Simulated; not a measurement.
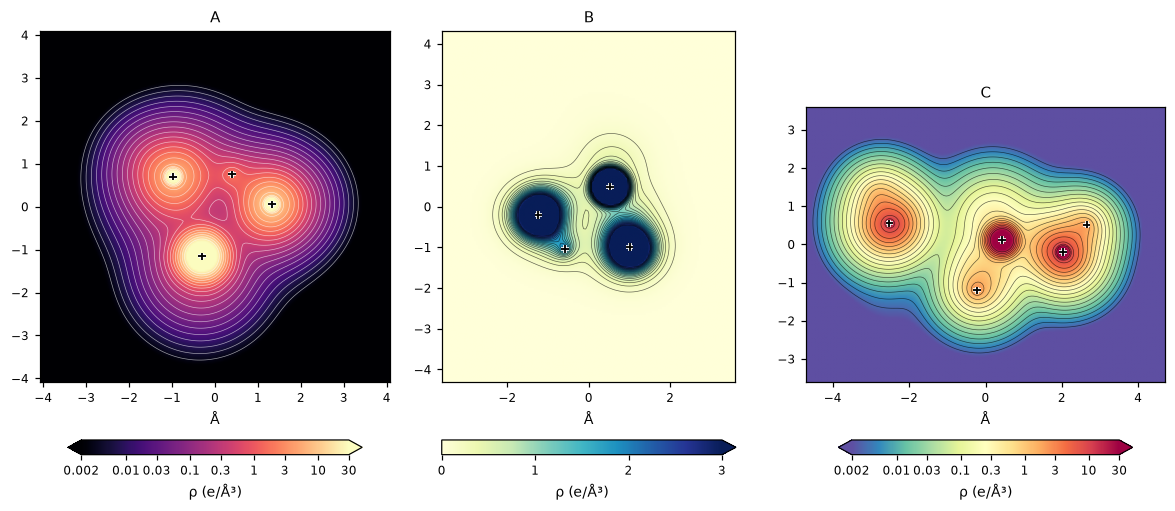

The total electron density of 3 systems, each on a plane through atoms (crosses mark nuclei in the plane).

Method: RKS PBE0-D4/def2-TZVPP.

System 1: FH3OSi···H2···H2O, the plane of atoms H3, Si1 and O5. The product side of a reaction path; geometry: PBE0-D4/def2-TZVP.

```xyz
11

Si   -0.2970    1.1215   -0.1705
H     0.6409   -2.6022   -1.9259
H     0.8201    0.5852   -0.9598
H    -1.4788    0.2415   -0.0365
O    -0.7125    2.5273   -0.8943
H     0.9239   -0.7258    1.8133
F     0.2136    1.4356    1.3216
H     0.7772   -2.2909   -1.2599
O     0.6609   -1.3761    1.1556
H    -1.5126    2.9732   -0.6148
H    -0.0358   -1.8893    1.5714
```

System 2: CH6O2Si, the plane of atoms O2, Si1 and O3. A transition-state structure; geometry: PBE0-D4/def2-TZVP.

```yaml
atoms:
  - { symbol: Si, position_ang: [-0.3990, -0.0477, -0.5063] }
  - { symbol: O, position_ang: [1.3755, 0.5799, -0.7418] }
  - { symbol: O, position_ang: [-0.0372, -1.1504, -1.5469] }
  - { symbol: H, position_ang: [1.2582, -0.2374, -1.4072] }
  - { symbol: H, position_ang: [-1.1979, 1.1492, -0.9009] }
  - { symbol: C, position_ang: [-0.5833, -0.3699, 1.3049] }
  - { symbol: H, position_ang: [1.4838, 1.4014, -1.2361] }
  - { symbol: H, position_ang: [-0.4754, 0.5504, 1.8845] }
  - { symbol: H, position_ang: [0.1544, -1.0990, 1.6450] }
  - { symbol: H, position_ang: [-1.5790, -0.7764, 1.5048] }
```

System 3: GaH6NO, the plane of atoms O2, Ga1 and N6. A transition-state structure; geometry: PBE0-D4/def2-TZVP.

```xyz
9

Ga   -0.6483   -0.7664    0.2811
O    -0.8641    1.2160   -0.1054
H    -1.1357   -1.5567   -0.9822
H    -1.0363   -1.0188    1.7718
H     0.2757    0.9891   -0.1775
N     1.1704   -0.0276    0.0438
H    -1.2560    1.4658   -0.9455
H     1.7724    0.0521    0.8520
H     1.7220   -0.3533   -0.7380
```

### Match each panel to its system.

Panel A is system 3, GaH6NO: the plane holds Ga, O, H and N. Ga–N (1.98 Å): ρ is about 0.67 e/Å³ halfway. Panel B is system 2, CH6O2Si: the plane holds Si, O and H. Si–O (1.56 Å): the density is about 1.5 e/Å³ at the midpoint. Panel C is system 1, FH3OSi···H2···H2O: the plane holds Si, H and O. Si1···O9 (2.99 Å): the density falls to about 0.07 e/Å³ on the way.

Time and hardware: 3 timed runs behind this (PBE0-D4/def2-TZVPP; inputs of 9 to 11 atoms) took 1 to 1.9 s of wall time each, on 4 threads of various Arm Neoverse and Intel Xeon processors. Launch command: `dft run in.yaml --threads 4 --pin off --events-out ev --progress --plain --max-ram 9574MiB`. The hosts were shared, so the times are rough. The program was a development build.
